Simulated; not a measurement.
# Lu2AsN: how the settings move a single-point run

How sensitive is a single-point run of Lu2AsN to its settings? A reference run comes first, then six runs with altered input. The cell is built on a prototype (ordering on rocksalt) and needn't be the phase found in nature.

Program: an electronic-structure code. Level of theory: reference: DFT, r2SCAN, plane waves, PAW. These are calculated values, not measurements.

3 further runs of the same task are left out: 2 for a known fault of the program, 1 that didn't finish. Runs told in other sessions of the task aren't counted.

### 1 The system as given

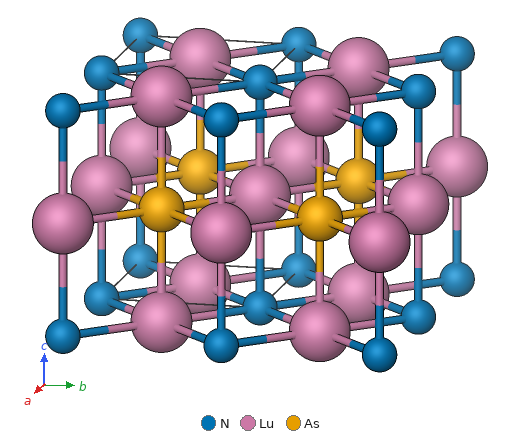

Start, viewed slightly off an axis; nitrogen blue, lutetium pink, arsenic amber. 2×2×1 cells are drawn. Atoms on the faces are drawn again on the opposite ones.

As a file:

```
CELL_PARAMETERS angstrom
3.71821 0.00000 0.00000
0.00000 3.71821 0.00000
0.00000 0.00000 5.29495
ATOMIC_POSITIONS crystal
N 0.00000 0.00000 0.00000
Lu 0.00000 0.00000 0.50000
As 0.50000 0.50000 0.50000
Lu 0.50000 0.50000 0.00000
```

### 2 The reference run

Contents of input.yaml:

```yaml
crystal:
  lattice:
    - [3.7182125336, 0.0, 0.0]
    - [0.0, 3.7182125336, 0.0]
    - [0.0, 0.0, 5.2949465806]
  atoms:
    - { symbol: "N", position: [0.0, 0.0, 0.0] }
    - { symbol: Lu, position: [0.0, 0.0, 0.5] }
    - { symbol: As, position: [0.5, 0.5, 0.5] }
    - { symbol: Lu, position: [0.5, 0.5, 0.0] }
kpoints:
  mp_grid: { grid: [6, 6, 4] }
hamiltonian:
  xc: r2scan
scf:
  occupations: { method: fermi_dirac, width: 0.02 }
  n_extra_bands: 5
output:
  forces: true
  stress: true
  eigenvalues: true
```

Run with:

```bash
> dft run input.yaml --threads 4 --pin off --max-ram 3686MiB --backend cpu --events-out ev --progress --plain --runs-dir out
```

The main lines of its log:

```text
[...]
Basis set: ecut = 500 eV, 1875 PW (Γ), exchange–correlation on 120×120×160 points (64 copies of the dense FFT grid, shifted against one another)
[...]
k-points: 30 of 144
[...]
SCF iter   1: F=—  HF=-34742.263024 eV  |F-HF|=—  |Δ(HF+E_count)|=         —  Δρ=9.74e-3  dr2=5.89e-2  dr2_τ=7.92e-2  ethr=1.77e-3  ⟨swp⟩=6.6  Hψ=5251  notcnv=0
preconditioner: auto → Kerker (q_TF=auto, 2.708 Å⁻¹)  [metal: Δε(μ)=0.089 eV  Ē_g=13.534 eV  σ=0.020 eV  W_gap=0.49  n_scr=28 (ndim 8)  ℏωp=32.5 eV  f_vac=0.000  D(μ)=0.72/eV (n_scr^D=2)]
SCF iter   2: F=—  HF=-34742.311668 eV  |F-HF|=—  |Δ(HF+E_count)|=   4.86e-2  Δρ=8.20e-3  dr2=4.10e-2  dr2_τ=6.53e-3  ethr=8.42e-5  ⟨swp⟩=4.0  Hψ=3866  notcnv=0  defer=25
[...]
SCF iter   9: F=—  HF=-34742.280497 eV  |F-HF|=—  |Δ(HF+E_count)|=   1.10e-6  Δρ=3.06e-5  dr2=6.34e-7  dr2_τ=4.73e-8  ethr=1.06e-9  ⟨swp⟩=3.0  Hψ=2905  notcnv=0  defer=25
SCF iter  10: F=-34742.280497 eV  HF=-34742.280497 eV  |F-HF|=7.60e-9  |Δ(HF+E_count)|=   8.60e-8  Δρ=4.65e-6  dr2=1.26e-8  dr2_τ=1.66e-9  ethr=1.43e-10  ⟨swp⟩=11.2  Hψ=8399  notcnv=0
[...]
SCF converged after 10 iterations
Free energy (F): -34742.280497 eV
[...]
E sigma→0 (E₀):  -34742.280096 eV
[...]
Fermi energy:    14.417168 eV
[...]
  P = ⅓ Tr σ = -0.0004 GPa (-0.004 kbar)
[...]
```

Wall time 8.9 s (4 threads of Arm Neoverse N1, shared host); peak memory 0.6 GiB.

### 3 Changed: occupations.method gaussian, occupations.width 0.05

input.yaml: that of step 2 with these lines changed.

```diff
@@ -15,3 +15,3 @@
 scf:
-  occupations: { method: fermi_dirac, width: 0.02 }
+  occupations: { method: gaussian, width: 0.05 }
   n_extra_bands: 5
```

Run with:

```bash
> dft run input.yaml --threads 4 --pin off --max-ram 3686MiB --backend cpu --events-out ev --progress --plain --runs-dir out
```

The log of the run, cut to the lines that bear on the results:

```text
Warning: RAYON_NUM_THREADS=4 ignored (pool sized by the plan → 4); use --threads N
scf.n_extra_bands = 5 over 35 filled bands (N_el = 70.0): the run solves 40 bands
[...]
Pseudopotentials: kind: paw
Pseudopotential: N, paw, valence charge 5, recommended cutoff 500 eV (meta_gga), N.paw
Pseudopotential: Lu, paw, valence charge 25, recommended cutoff 500 eV (meta_gga), Lu.paw
Pseudopotential: As, paw, valence charge 15, recommended cutoff 500 eV (meta_gga), As.paw
Functional definition: r2SCAN
[...]
Crystal: 4 atoms, lattice volume = 73.203 Å³
Basis set: ecut = 500 eV, 1875 PW (Γ), exchange–correlation on 120×120×160 points (64 copies of the dense FFT grid, shifted against one another)
Bands: 40, of which v1, the nominal top of the filled ones, is band 35 counted from 1 (34 counted from 0)
Symmetry: 16 space group operations
Space group: P4/mmm (ITA 123), of the structure as read, at distance tolerance 4.2e-5 Å
k-points: 30 of 144
[...]
SCF iter   1: F=—  HF=-34742.263031 eV  |F-HF|=—  |Δ(HF+E_count)|=         —  Δρ=9.74e-3  dr2=5.89e-2  dr2_τ=7.92e-2  ethr=1.77e-3  ⟨swp⟩=6.3  Hψ=5193  notcnv=0
[...]
SCF iter  10: F=-34742.280506 eV  HF=-34742.280506 eV  |F-HF|=4.29e-9  |Δ(HF+E_count)|=   9.29e-8  Δρ=5.09e-6  dr2=1.57e-8  dr2_τ=1.42e-9  ethr=1.43e-10  ⟨swp⟩=11.6  Hψ=8512  notcnv=0
[...]
SCF converged after 10 iterations
Free energy (F): -34742.280506 eV
[...]
E sigma→0 (E₀):  -34742.280110 eV
Entropy (-TS):   -0.000793 eV (-0.198 meV/atom)
Fermi energy:    14.417082 eV
[...]
--- Forces (eV/Å), atoms counted from 1 ---
  atom   1  N     -0.00000000     0.00000000     0.00000000
  atom   2  Lu    -0.00000000     0.00000000     0.00000000
  atom   3  As     0.00000000     0.00000000     0.00000000
  atom   4  Lu     0.00000000     0.00000000     0.00000000
[...]
--- Stress (GPa, compression-positive) ---
        0.001062       0.000000       0.000000
        0.000000       0.001062       0.000000
        0.000000       0.000000      -0.004031
  P = ⅓ Tr σ = -0.0006 GPa (-0.006 kbar)
--- Band table (eV; the first three rows and the last of 30) ---
[...]
```

Wall time 8.8 s (4 threads of Arm Neoverse N1, shared host); peak memory 0.6 GiB.

Changing the smearing leaves the energy as it was (0.0 meV/atom).

### 4 Changed: ecutwfc 300

input.yaml: that of step 2 with these lines changed.

```diff
@@ -21 +21,3 @@
   eigenvalues: true
+basis:
+  ecutwfc: 300
```

Run with:

```bash
> dft run input.yaml --threads 4 --pin off --max-ram 3686MiB --backend cpu --events-out ev --progress --plain --runs-dir out
```

The log of the run, cut to the lines that bear on the results:

```text
Warning: basis.ecutwfc = 300 eV is below the records' recommended 500 eV, and the density's cutoff is lower with it unless basis.ecutrho_ratio is high enough to keep the records' density cutoff: compare with a run at a higher cutoff
Warning: RAYON_NUM_THREADS=4 ignored (pool sized by the plan → 4); use --threads N
scf.n_extra_bands = 5 over 35 filled bands (N_el = 70.0): the run solves 40 bands
[...]
[... 5 set-up lines as earlier in the session ...]
[...]
Crystal: 4 atoms, lattice volume = 73.203 Å³
Basis set: ecut = 300 eV, 855 PW (Γ), exchange–correlation on 96×96×120 points (64 copies of the dense FFT grid, shifted against one another)
[...]
[... 1 set-up line as earlier in the session ...]
k-points: 30 of 144
[...]
SCF iter   1: F=—  HF=-34741.775065 eV  |F-HF|=—  |Δ(HF+E_count)|=         —  Δρ=1.09e-2  dr2=5.10e-2  dr2_τ=7.86e-2  ethr=1.77e-3  ⟨swp⟩=5.6  Hψ=3996  notcnv=0
[...]
SCF iter   9: F=-34741.836930 eV  HF=-34741.836930 eV  |F-HF|=2.75e-8  |Δ(HF+E_count)|=   3.43e-7  Δρ=1.06e-5  dr2=8.71e-8  dr2_τ=8.91e-9  ethr=1.43e-10  ⟨swp⟩=11.9  Hψ=7067  notcnv=0
[...]
SCF converged after 9 iterations
Free energy (F): -34741.836930 eV
[...]
E sigma→0 (E₀):  -34741.836530 eV
Entropy (-TS):   -0.000800 eV (-0.200 meV/atom)
Fermi energy:    14.417392 eV
[...]
--- Forces (eV/Å), atoms counted from 1 ---
  atom   1  N     -0.00000000    -0.00000000     0.00000000
  atom   2  Lu    -0.00000000    -0.00000000     0.00000000
  atom   3  As     0.00000000    -0.00000000     0.00000000
  atom   4  Lu     0.00000000     0.00000000     0.00000000
[...]
--- Stress (GPa, compression-positive) ---
        0.437042       0.000000       0.000000
        0.000000       0.437042       0.000000
        0.000000       0.000000       0.245782
  P = ⅓ Tr σ = 0.3733 GPa (3.733 kbar)
--- Band table (eV; the first three rows and the last of 30) ---
[...]
```

It took 3.8 s on 4 threads of Arm Neoverse N1, shared host; peak memory 0.46 GiB.

Changing the cutoff moves the energy by +110.9 meV/atom, and the pressure goes from 0.0 to 0.4 GPa. The lower cutoff gives the higher energy: the smaller basis describes the state less well. The log warns that the cutoff is under what these potentials recommend, so the shift is basis error. Cost: 9 SCF cycles against 10, 3.8 s against 8.9 s.

### 5 Variant: dr2_threshold 1.0e-12

input.yaml: that of step 2 with these lines changed.

```diff
@@ -17,2 +17,4 @@
   n_extra_bands: 5
+  convergence: { dr2_threshold: 1.0e-12 }
+  max_iter: 72
 output:
```

Run with:

```bash
> dft run input.yaml --threads 4 --pin off --max-ram 3686MiB --backend cpu --events-out ev --progress --plain --runs-dir out
```

The log of the run, cut to the lines that bear on the results:

```text
Warning: RAYON_NUM_THREADS=4 ignored (pool sized by the plan → 4); use --threads N
scf.n_extra_bands = 5 over 35 filled bands (N_el = 70.0): the run solves 40 bands
[...]
[... 5 set-up lines as earlier in the session ...]
[...]
Crystal: 4 atoms, lattice volume = 73.203 Å³
Basis set: ecut = 500 eV, 1875 PW (Γ), exchange–correlation on 120×120×160 points (64 copies of the dense FFT grid, shifted against one another)
Bands: 40, of which v1, the nominal top of the filled ones, is band 35 counted from 1 (34 counted from 0)
[... 1 set-up line as earlier in the session ...]
[...]
SCF iter   1: F=—  HF=-34742.263024 eV  |F-HF|=—  |Δ(HF+E_count)|=         —  Δρ=9.74e-3  dr2=5.89e-2  dr2_τ=7.92e-2  ethr=1.77e-3  ⟨swp⟩=6.6  Hψ=5251  notcnv=0
[...]
SCF iter  17: F=-34742.280497 eV  HF=-34742.280497 eV  |F-HF|=7.28e-12  |Δ(HF+E_count)|=    0.00e0  Δρ=1.82e-8  dr2=1.87e-13  dr2_τ=4.03e-14  ethr=1.00e-12  ⟨swp⟩=5.8  Hψ=6844  notcnv=0
[...]
SCF converged after 17 iterations
Free energy (F): -34742.280497 eV
[...]
E sigma→0 (E₀):  -34742.280096 eV
Entropy (-TS):   -0.000802 eV (-0.200 meV/atom)
Fermi energy:    14.417211 eV
[...]
--- Forces (eV/Å), atoms counted from 1 ---
  atom   1  N     -0.00000000     0.00000000     0.00000000
  atom   2  Lu    -0.00000000     0.00000000     0.00000000
  atom   3  As     0.00000000    -0.00000000     0.00000000
  atom   4  Lu     0.00000000    -0.00000000     0.00000000
[...]
--- Stress (GPa, compression-positive) ---
        0.001338       0.000000       0.000000
        0.000000       0.001338       0.000000
        0.000000       0.000000      -0.003852
  P = ⅓ Tr σ = -0.0004 GPa (-0.004 kbar)
--- Band table (eV; the first three rows and the last of 30) ---
[...]
```

It took 13 s on 4 threads of Arm Neoverse N1, shared host; peak memory 0.6 GiB.

With the changed convergence setting the energy agrees within 0.5 meV/atom. Cost: 17 SCF cycles against 10, 13 s against 8.9 s.

### 6 Changing settings: occupations.width 0.2

input.yaml: that of step 2 with these lines changed.

```diff
@@ -15,3 +15,3 @@
 scf:
-  occupations: { method: fermi_dirac, width: 0.02 }
+  occupations: { method: fermi_dirac, width: 0.2 }
   n_extra_bands: 5
```

Run with:

```bash
> dft run input.yaml --threads 4 --pin off --max-ram 3686MiB --backend cpu --events-out ev --progress --plain --runs-dir out
```

The log of the run, cut to the lines that bear on the results:

```text
Warning: RAYON_NUM_THREADS=4 ignored (pool sized by the plan → 4); use --threads N
scf.n_extra_bands = 5 over 35 filled bands (N_el = 70.0): the run solves 40 bands
[...]
[... 5 set-up lines as earlier in the session ...]
[...]
Crystal: 4 atoms, lattice volume = 73.203 Å³
Basis set: ecut = 500 eV, 1875 PW (Γ), exchange–correlation on 120×120×160 points (64 copies of the dense FFT grid, shifted against one another)
Bands: 40, of which v1, the nominal top of the filled ones, is band 35 counted from 1 (34 counted from 0)
[... 1 set-up line as earlier in the session ...]
[...]
SCF iter   1: F=—  HF=-34742.285773 eV  |F-HF|=—  |Δ(HF+E_count)|=         —  Δρ=9.67e-3  dr2=5.68e-2  dr2_τ=7.86e-2  ethr=1.77e-3  ⟨swp⟩=5.8  Hψ=5112  notcnv=0
[...]
SCF iter  11: F=-34742.303548 eV  HF=-34742.303548 eV  |F-HF|=4.46e-8  |Δ(HF+E_count)|=   2.53e-8  Δρ=5.06e-6  dr2=3.05e-8  dr2_τ=2.46e-9  ethr=1.43e-10  ⟨swp⟩=8.3  Hψ=7224  notcnv=0
[...]
SCF converged after 11 iterations
Free energy (F): -34742.303548 eV
[...]
E sigma→0 (E₀):  -34742.278028 eV
Entropy (-TS):   -0.051040 eV (-12.760 meV/atom)
Fermi energy:    14.532276 eV
[...]
--- Forces (eV/Å), atoms counted from 1 ---
  atom   1  N     -0.00000000     0.00000000     0.00000000
  atom   2  Lu    -0.00000000     0.00000000     0.00000000
  atom   3  As     0.00000000    -0.00000000     0.00000000
  atom   4  Lu     0.00000000     0.00000000     0.00000000
[...]
--- Stress (GPa, compression-positive) ---
        0.072728       0.000000       0.000000
        0.000000       0.072728       0.000000
        0.000000       0.000000      -0.058305
  P = ⅓ Tr σ = 0.0291 GPa (0.291 kbar)
--- Band table (eV; the first three rows and the last of 30) ---
[...]
```

Run time: 8.8 s. Hardware: 4 threads of Arm Neoverse N1, shared host; peak memory 0.6 GiB.

Changing the smearing moves the energy by +0.5 meV/atom (σ→0 values). Cost: 11 SCF cycles against 10.

### 7 Changed: preconditioner kerker

input.yaml: that of step 2 with these lines changed.

```diff
@@ -17,2 +17,3 @@
   n_extra_bands: 5
+  mixing: { preconditioner: kerker }
 output:
```

Run with:

```bash
> dft run input.yaml --threads 4 --pin off --max-ram 3686MiB --backend cpu --events-out ev --progress --plain --runs-dir out
```

The log of the run, cut to the lines that bear on the results:

```text
Warning: RAYON_NUM_THREADS=4 ignored (pool sized by the plan → 4); use --threads N
scf.n_extra_bands = 5 over 35 filled bands (N_el = 70.0): the run solves 40 bands
[...]
[... 5 set-up lines as earlier in the session ...]
[...]
Crystal: 4 atoms, lattice volume = 73.203 Å³
Basis set: ecut = 500 eV, 1875 PW (Γ), exchange–correlation on 120×120×160 points (64 copies of the dense FFT grid, shifted against one another)
Bands: 40, of which v1, the nominal top of the filled ones, is band 35 counted from 1 (34 counted from 0)
[... 1 set-up line as earlier in the session ...]
[...]
SCF iter   1: F=—  HF=-34742.263024 eV  |F-HF|=—  |Δ(HF+E_count)|=         —  Δρ=9.74e-3  dr2=5.89e-2  dr2_τ=7.92e-2  ethr=1.77e-3  ⟨swp⟩=6.6  Hψ=5251  notcnv=0
[...]
SCF iter  10: F=-34742.280497 eV  HF=-34742.280497 eV  |F-HF|=9.67e-8  |Δ(HF+E_count)|=   6.06e-8  Δρ=7.28e-6  dr2=9.05e-8  dr2_τ=5.97e-9  ethr=1.43e-10  ⟨swp⟩=12.5  Hψ=7754  notcnv=0
[...]
SCF converged after 10 iterations
Free energy (F): -34742.280497 eV
[...]
E sigma→0 (E₀):  -34742.280096 eV
Entropy (-TS):   -0.000802 eV (-0.200 meV/atom)
Fermi energy:    14.417130 eV
[...]
--- Forces (eV/Å), atoms counted from 1 ---
  atom   1  N     -0.00000000     0.00000000     0.00000000
  atom   2  Lu    -0.00000000     0.00000000     0.00000000
  atom   3  As     0.00000000     0.00000000     0.00000000
  atom   4  Lu     0.00000000     0.00000000     0.00000000
[...]
--- Stress (GPa, compression-positive) ---
        0.001274       0.000000       0.000000
        0.000000       0.001274       0.000000
        0.000000       0.000000      -0.003736
  P = ⅓ Tr σ = -0.0004 GPa (-0.004 kbar)
--- Band table (eV; the first three rows and the last of 30) ---
[...]
```

Wall time 8.7 s (4 threads of Arm Neoverse N1, shared host); peak memory 0.6 GiB.

Energy and cycle count are those of the reference, so the change (mixing) left the result and the number of cycles as they were.

### 8 Changing settings: accuracy low

input.yaml: that of step 2 with these lines changed.

```diff
@@ -21 +21,2 @@
   eigenvalues: true
+accuracy: low
```

Run with:

```bash
> dft run input.yaml --threads 4 --pin off --max-ram 3686MiB --backend cpu --events-out ev --progress --plain --runs-dir out
```

The log of the run, cut to the lines that bear on the results:

```text
settings of this run that can trade accuracy for cost: accuracy: low. Do not mix this run's numbers with those of runs without the same settings; the input reference describes each key
Warning: RAYON_NUM_THREADS=4 ignored (pool sized by the plan → 4); use --threads N
scf.n_extra_bands = 5 over 35 filled bands (N_el = 70.0): the run solves 40 bands
[...]
[... 5 set-up lines as earlier in the session ...]
[...]
Crystal: 4 atoms, lattice volume = 73.203 Å³
Basis set: ecut = 500 eV, 1875 PW (Γ), exchange–correlation on 90×90×120 points (27 copies of the dense FFT grid, shifted against one another)
[...]
SCF converged after 10 iterations
Free energy (F): -34742.280532 eV
[...]
E sigma→0 (E₀):  -34742.280132 eV
Entropy (-TS):   -0.000802 eV (-0.200 meV/atom)
Fermi energy:    14.417166 eV
[...]
--- Forces (eV/Å), atoms counted from 1 ---
  atom   1  N      0.00000000     0.00000000     0.00000000
  atom   2  Lu    -0.00000000     0.00000000     0.00000000
  atom   3  As     0.00000000    -0.00000000     0.00000000
  atom   4  Lu     0.00000000     0.00000000     0.00000000
[...]
--- Stress (GPa, compression-positive) ---
        0.001280       0.000000       0.000000
        0.000000       0.001280       0.000000
        0.000000       0.000000      -0.003420
  P = ⅓ Tr σ = -0.0003 GPa (-0.003 kbar)
--- Band table (eV; the first three rows and the last of 30) ---
[...]
settings of this run that can trade accuracy for cost: accuracy: low. Do not mix this run's numbers with those of runs without the same settings; the input reference describes each key
```

It took 8.4 s on 4 threads of Arm Neoverse N1, shared host; peak memory 0.53 GiB.

Changing the accuracy level leaves the energy as it was (0.0 meV/atom).

### 9 All runs together

```csv
run,ending,energy change,pressure (GPa),gap (eV),force (eV/Å),cycles,time
reference,converged,0,0.0,0.00,0.00,10,8.9 s
"1: occupations.method gaussian, occupations.width 0.05",converged,0.0 meV/atom (σ→0),0.0,0.00,0.00,10,8.8 s
2: ecutwfc 300,converged,+110.9 meV/atom,0.4,0.00,0.00,9,3.8 s
3: dr2_threshold 1.0e-12,converged,0.0 meV/atom,0.0,0.00,0.00,17,13 s
4: occupations.width 0.2,converged,+0.5 meV/atom (σ→0),0.0,0.00,0.00,11,8.8 s
5: preconditioner kerker,converged,0.0 meV/atom,0.0,0.00,0.00,10,8.7 s
6: accuracy low,converged,0.0 meV/atom,0.0,0.00,0.00,10,8.4 s
```

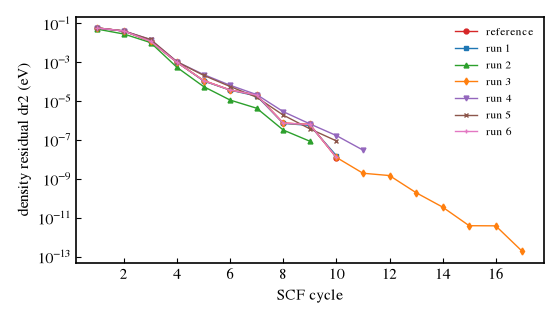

Residual by cycle in the longest SCF loop of each run; runs are numbered as in the table.

**Reading.** Run 2 ran under the cutoff that the potentials recommend, as the log warns, so basis error is mixed into its values, and swamps them where the cutoff is far short. Of the variants the dearest is «dr2_threshold 1.0e-12» (13 s), the cheapest «ecutwfc 300» (3.8 s), on a shared host.
